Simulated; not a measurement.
# Si₂NH₇: geometry relaxation (part 2 of 2)

The same run, continued: Si₂NH₇; RHF/def2-SVP. The input holds or restrains some coordinates. It belongs to a series of runs on one base structure; here: pulled along the bonds that form and break, towards end B.

Geometry of the input (Å):
```
Si 0.0000  0.0000  0.0000
Si 1.3097  0.0000  2.0349
H  -0.0051  -0.4067  2.5222
H  2.3193  -0.9353  2.5222
H  1.6149  1.3420  2.5222
H  1.6588  0.0000  0.0648
N  -0.8572  1.4851  -0.6061
H  -1.8773  1.4300  -0.8888
H  -0.3367  2.4058  -0.6766
H  -0.6877  -1.1914  -0.4862
```

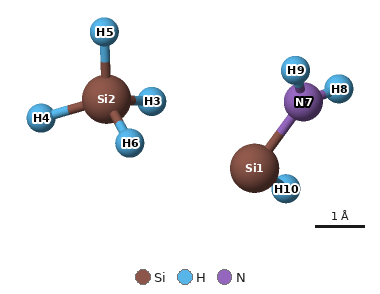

Fig. 1: The geometry at step 11 of the log (ball-and-stick view, seen at a tilt; atoms are numbered from 1 in the order of the input).

**Trajectory as extended XYZ, continued**
```
10
Properties=species:S:1:pos:R:3:forces:R:3 step=3 energy=-17304.48549
Si   -0.3274    0.0237   -0.2038    2.2154   2.4407   5.3011
Si    1.4254   -0.0010    2.0664   -1.6778  -0.0004  -4.2219
H     0.0191   -0.4079    2.5534    1.3574  -0.0741   0.2657
H     2.3429   -0.9521    2.5169    1.4827  -1.2627   1.2461
H     1.6231    1.3539    2.5194    0.2474   0.7809   0.1557
H     1.8502   -0.0030    0.2699    1.6535  -0.0878   3.3565
N    -0.8776    1.5123   -0.6321   -2.2841   0.7305  -2.6442
H    -1.8591    1.4465   -0.8884    0.4782   1.5685  -0.7126
H    -0.3540    2.3879   -0.6780   -0.9822  -0.8432   0.2997
H    -0.7038   -1.2308   -0.5152   -2.4906  -3.2525  -3.0460
10
Properties=species:S:1:pos:R:3:forces:R:3 step=4 energy=-17304.98866
Si   -0.4820    0.0529   -0.2682    5.8892  -1.1066   4.2257
Si    1.5430   -0.0032    2.0308   -2.9331   0.6033  -3.2032
H     0.0377   -0.4075    2.5394    2.0551   0.1558  -0.4829
H     2.3628   -0.9692    2.5445    1.9808  -1.7579   1.8173
H     1.6255    1.3630    2.5236    0.4307   0.5569   0.2846
H     1.9380   -0.0059    0.4464    0.5945  -0.0089   2.9164
N    -0.9064    1.5247   -0.6705   -3.1785   2.1914  -2.5752
H    -1.8675    1.4685   -0.9048   -0.9389   2.1771  -1.1037
H    -0.3662    2.3817   -0.6722   -0.7870  -0.6107   0.3173
H    -0.7462   -1.2757   -0.5603   -3.1128  -2.2004  -2.1964
10
Properties=species:S:1:pos:R:3:forces:R:3 step=5 energy=-17306.39579
Si   -0.4981    0.0512   -0.4182    6.5470  -2.2208   2.1017
Si    1.6092    0.0061    2.0795   -1.4801  -0.7092  -0.8229
H     0.1475   -0.3964    2.5169    1.2923   0.1112  -0.5636
H     2.4508   -1.0405    2.6296    0.6604  -0.1400   1.0425
H     1.6531    1.3861    2.5443    0.5229   0.4873   0.4897
H     1.9731   -0.0075    0.6379    0.3722   0.0305   0.9011
N    -0.9672    1.5501   -0.7303   -3.2973   0.8277  -1.4077
H    -1.9272    1.5345   -0.9441   -1.2297   2.1567  -0.7796
H    -0.4171    2.3857   -0.6751   -0.3885  -0.1831   0.1376
H    -0.8854   -1.3398   -0.6318   -2.9993  -0.3603  -1.0989
10
Properties=species:S:1:pos:R:3:forces:R:3 step=6 energy=-17308.02239
Si   -0.3832    0.0276   -0.5527    4.0098  -1.2955   0.0232
Si    1.6455   -0.0093    2.1511   -0.5130  -0.2173  -0.3967
H     0.2178   -0.3967    2.5013    0.5168  -0.0515  -0.4190
H     2.5091   -1.0554    2.7060    0.3520   0.1081   0.8679
H     1.6970    1.3990    2.5818    0.4602   0.1089   0.5196
H     2.0142   -0.0039    0.7330    0.1824  -0.0357   0.3129
N    -1.0243    1.5440   -0.7600   -2.0512  -0.9773  -0.3270
H    -1.9904    1.5753   -0.9692   -0.7860   1.4577  -0.2305
H    -0.4770    2.3790   -0.6892   -0.2796  -0.0309  -0.0558
H    -1.0700   -1.3302   -0.6935   -1.8914   0.9334  -0.2945
10
Properties=species:S:1:pos:R:3:forces:R:3 step=7 energy=-17308.93654
Si   -0.2396    0.0044   -0.6824    0.1470  -0.3909  -0.7848
Si    1.6688   -0.0228    2.1989    0.1195   0.3664  -0.3706
H     0.2642   -0.4071    2.4761   -0.0752  -0.1831  -0.2620
H     2.5435   -1.0415    2.7831    0.2762   0.0765   0.7152
H     1.7372    1.4009    2.6302    0.3587  -0.2123   0.4095
H     2.0450   -0.0052    0.7761    0.0394  -0.0745   0.2857
N    -1.0676    1.5230   -0.7662   -0.1540  -2.0534   0.0256
H    -2.0433    1.5872   -0.9617   -0.2549   0.7421   0.1201
H    -0.5274    2.3666   -0.7176   -0.3573   0.0378  -0.1451
H    -1.2420   -1.2760   -0.7279   -0.0993   1.6915   0.0065
10
Properties=species:S:1:pos:R:3:forces:R:3 step=8 energy=-17309.26802
Si   -0.1755   -0.0018   -0.7006   -1.3048  -0.2462  -1.0571
Si    1.6800   -0.0287    2.2030    0.3684   0.4256  -0.3018
H     0.2829   -0.4491    2.4485   -0.1177  -0.1182  -0.2479
H     2.5649   -0.9892    2.8603    0.2614  -0.0721   0.5189
H     1.7697    1.3758    2.6950    0.1762  -0.2010   0.1752
H     2.0666   -0.0155    0.7653    0.0273  -0.0464   0.6624
N    -1.0680    1.4844   -0.8051    0.2229  -1.6045   0.1345
H    -2.0671    1.5249   -0.9035    0.1943   0.5183   0.0741
H    -0.5615    2.3501   -0.7857   -0.4270   0.0876  -0.0806
H    -1.3534   -1.1214   -0.7687    0.5990   1.2570   0.1222
10
Properties=species:S:1:pos:R:3:forces:R:3 step=9 energy=-17309.42638
Si   -0.0878   -0.0066   -0.8551   -2.2563  -0.3316  -0.5380
Si    1.6700   -0.0177    2.1560   -0.1009   0.1723   1.3953
H     0.2453   -0.4490    2.3228    0.2443   0.0549  -0.2285
H     2.5194   -0.9283    2.9569    0.0240  -0.0367   0.0487
H     1.7953    1.3653    2.7081   -0.0243  -0.1716  -0.1269
H     2.0906   -0.0443    0.7802    0.3155  -0.0201  -0.4566
N    -1.0507    1.4225   -0.6922    1.0472  -0.0318  -0.5444
H    -2.0582    1.4244   -0.7422    0.4232   0.3644   0.1575
H    -0.5813    2.3108   -0.8660   -0.8634  -0.4426   0.2874
H    -1.4039   -0.9473   -0.7599    1.1907   0.4428   0.0056
10
Properties=species:S:1:pos:R:3:forces:R:3 step=10 energy=-17309.48830
Si   -0.1070   -0.0134   -0.7981   -1.3493  -0.1752  -0.9890
Si    1.6650   -0.0234    2.1574    0.1026   0.1645   0.7803
H     0.2514   -0.4713    2.2995    0.0799   0.0062  -0.1472
H     2.5174   -0.9223    2.9630    0.0605  -0.0602   0.0683
H     1.7617    1.3592    2.7012   -0.0045  -0.0852  -0.0628
H     2.0704   -0.0412    0.7553    0.3111  -0.0214   0.0777
N    -1.0297    1.4376   -0.7293    0.1041  -0.8791  -0.0766
H    -2.0353    1.4430   -0.6662    0.3547   0.3992  -0.0476
H    -0.5903    2.3136   -0.9192   -0.2525   0.3398   0.1703
H    -1.3650   -0.9522   -0.7550    0.5933   0.3113   0.2267
10
Properties=species:S:1:pos:R:3:forces:R:3 step=11 energy=-17309.53162
Si   -0.1089   -0.0546   -0.8354   -0.8738  -0.0258  -0.8631
Si    1.6358   -0.0048    2.1273    0.2477   0.0662   0.5970
H     0.2250   -0.4542    2.2285   -0.0117  -0.0069  -0.0481
H     2.4824   -0.8980    2.9529   -0.0064  -0.0112   0.0226
H     1.7328    1.3813    2.6515   -0.0312  -0.0271  -0.0219
H     2.0500   -0.0388    0.7228    0.3311  -0.0022   0.1708
N    -1.0023    1.4108   -0.7617    0.3226   0.0862   0.2278
H    -2.0042    1.4502   -0.6632    0.3357   0.2814   0.0654
H    -0.5352    2.3128   -0.7367   -0.5496  -0.5231  -0.1546
H    -1.3366   -0.9751   -0.6773    0.2356   0.1624   0.0042
10
Properties=species:S:1:pos:R:3:forces:R:3 step=12 energy=-17309.57636
Si   -0.0853   -0.0784   -0.9094   -0.9436   0.2425  -0.7435
Si    1.5933    0.0121    2.0975    0.1848   0.0511   0.6914
H     0.1813   -0.4378    2.1679    0.0140  -0.0142  -0.0288
H     2.4278   -0.8793    2.9425   -0.0415   0.0188  -0.0313
H     1.6850    1.3996    2.6153   -0.0313  -0.0204  -0.0219
H     2.0385   -0.0288    0.7047    0.2867  -0.0092   0.0410
N    -0.9600    1.3890   -0.6569    0.8300   0.4891  -0.3074
H    -1.9488    1.4478   -0.4775    0.3040   0.2083   0.0370
H    -0.4977    2.2971   -0.8036   -0.8026  -1.0290   0.2658
H    -1.2955   -0.9918   -0.6718    0.1996   0.0630   0.0978
10
Properties=species:S:1:pos:R:3:forces:R:3 step=13 energy=-17309.62728
Si   -0.0731   -0.1034   -0.9749   -0.6509   0.2566  -0.7706
Si    1.5450    0.0317    2.0609    0.1843   0.0093   0.6613
H     0.1351   -0.4220    2.1072    0.0045  -0.0158  -0.0063
H     2.3686   -0.8532    2.9242   -0.0494   0.0323  -0.0406
H     1.6300    1.4226    2.5647   -0.0346   0.0074  -0.0154
H     2.0193   -0.0243    0.6765    0.2360  -0.0079   0.0092
N    -0.9067    1.3668   -0.6425   -0.0981   0.5548   0.1669
H    -1.8646    1.4404   -0.3008    0.8310   0.0255  -0.2668
H    -0.4659    2.2802   -0.7732   -0.4933  -0.8517   0.1368
H    -1.2491   -1.0094   -0.6334    0.0705  -0.0104   0.1255
10
Properties=species:S:1:pos:R:3:forces:R:3 step=14 energy=-17309.68634
Si   -0.0789   -0.1208   -1.0667   -0.4580   0.1149  -0.5312
Si    1.4754    0.0578    1.9973    0.0473   0.0200   0.6737
H     0.0780   -0.4284    2.0346    0.0291  -0.0342   0.0214
H     2.3036   -0.7909    2.8914   -0.0186   0.0608  -0.0359
H     1.5137    1.4658    2.4614    0.0096  -0.0309  -0.0334
H     1.9802   -0.0287    0.6242    0.1949  -0.0194  -0.0667
N    -0.8169    1.3393   -0.5429   -0.1640   0.3780   0.0403
H    -1.7451    1.4215   -0.1416    0.6328  -0.0026  -0.1206
H    -0.3777    2.2415   -0.6862   -0.3263  -0.4739   0.0487
H    -1.1937   -1.0276   -0.5630    0.0532  -0.0127   0.0037
10
Properties=species:S:1:pos:R:3:forces:R:3 step=15 energy=-17309.72495
Si   -0.0741   -0.0922   -1.1233   -0.4292  -0.0978  -0.5331
Si    1.4148    0.0483    1.9721    0.2364   0.0474   0.7184
H     0.0371   -0.4867    2.0347    0.0381   0.0336   0.0119
H     2.2835   -0.7403    2.8824   -0.0537   0.0149  -0.0105
H     1.4492    1.4706    2.3941   -0.0836  -0.0520  -0.0542
H     1.9493   -0.0667    0.6110    0.0692  -0.0529  -0.1501
N    -0.7786    1.3534   -0.5353   -0.5659   0.0902   0.4024
H    -1.6327    1.4111    0.0171    0.7183   0.0370  -0.4010
H    -0.3949    2.2577   -0.7465   -0.1127  -0.1020   0.0510
H    -1.1148   -1.0255   -0.4975    0.1832   0.0816  -0.0348
10
Properties=species:S:1:pos:R:3:forces:R:3 step=16 energy=-17309.75370
Si   -0.0781   -0.0583   -1.1827   -0.5217  -0.0908  -0.2568
Si    1.3820    0.0357    1.9302   -0.0845   0.1376   0.7959
H     0.0096   -0.5042    2.0271    0.0416  -0.0567  -0.0162
H     2.2393   -0.6990    2.8984    0.0017   0.1176  -0.0773
H     1.3257    1.4841    2.2711    0.1441  -0.1597  -0.0737
H     1.9189   -0.1532    0.5757    0.0773  -0.0452  -0.1433
N    -0.7376    1.3699   -0.4922   -0.3667  -0.0804   0.2667
H    -1.5059    1.4162    0.1673    0.4489  -0.0180  -0.3403
H    -0.4202    2.2837   -0.7602   -0.0178  -0.0752   0.0376
H    -0.9949   -1.0453   -0.4261    0.2771   0.2707  -0.1927
10
Properties=species:S:1:pos:R:3:forces:R:3 step=17 energy=-17309.79318
Si   -0.0608    0.0119   -1.2351   -0.1829  -0.0045  -0.3768
Si    1.3284    0.0220    1.9093    0.0535   0.0634   0.6523
H    -0.0376   -0.5161    2.0793    0.0312   0.0199   0.0364
H     2.2170   -0.5901    2.9272   -0.0034   0.0298   0.0014
H     1.3202    1.4932    2.0714    0.0341  -0.0275   0.0086
H     1.8533   -0.3246    0.5823    0.0381  -0.0743  -0.2420
N    -0.7323    1.3757   -0.4458   -0.0006   0.0256   0.0018
H    -1.4556    1.3729    0.2491    0.0655  -0.0194   0.0014
H    -0.4388    2.3071   -0.6733   -0.0468  -0.0079  -0.0074
H    -0.8551   -1.0226   -0.4558    0.0112  -0.0051  -0.0757
10
Properties=species:S:1:pos:R:3:forces:R:3 step=18 energy=-17309.79769 accepted=F
Si   -0.0241    0.0824   -1.2888   -0.2039   0.1877  -0.3817
Si    1.2918    0.0219    1.8898    0.2460   0.1369   0.6356
H    -0.0847   -0.4529    2.1685    0.0741   0.0668  -0.0898
H     2.1804   -0.5040    2.9601   -0.0200  -0.0001  -0.0727
H     1.3574    1.5086    1.9162   -0.0088  -0.2203  -0.0350
H     1.7919   -0.4961    0.5928   -0.1171   0.0440  -0.0096
N    -0.7114    1.3708   -0.3827    0.0588   0.1086  -0.2565
H    -1.3784    1.3014    0.3616   -0.0527  -0.0252  -0.0212
H    -0.5159    2.3305   -0.6193    0.0220  -0.2426   0.1497
H    -0.7683   -1.0330   -0.5897    0.0017  -0.0557   0.0812
10
Properties=species:S:1:pos:R:3:forces:R:3 step=19 energy=-17309.80241
Si   -0.0418    0.0347   -1.2580   -0.1623   0.0618  -0.4839
Si    1.3128    0.0313    1.9018    0.1155   0.1042   0.7450
H    -0.0674   -0.4536    2.1169    0.0318   0.0204  -0.0191
H     2.1934   -0.5688    2.9329    0.0022  -0.0122   0.0022
H     1.3675    1.5051    2.0277   -0.0037  -0.0222  -0.0295
H     1.8202   -0.3752    0.5859    0.0004  -0.0871  -0.2662
N    -0.7350    1.3645   -0.4288    0.0563  -0.0193   0.0245
H    -1.4164    1.3262    0.3048   -0.0417  -0.0122  -0.0195
H    -0.4665    2.3080   -0.6365   -0.0084  -0.0224   0.0085
H    -0.8282   -1.0428   -0.5380    0.0100  -0.0111   0.0382
```

Run time: the run behind this (10 atoms in its input) took 13 s of wall time on one thread of AMD EPYC 9R45 (Zen 5), with a peak memory of 0.17 GiB. Command: `dft run input.yaml --threads 1 --pin off --max-ram 2048MiB --backend cpu --events-out ev --progress --plain --runs-dir out`. The host was shared with other jobs. The program was a development build.
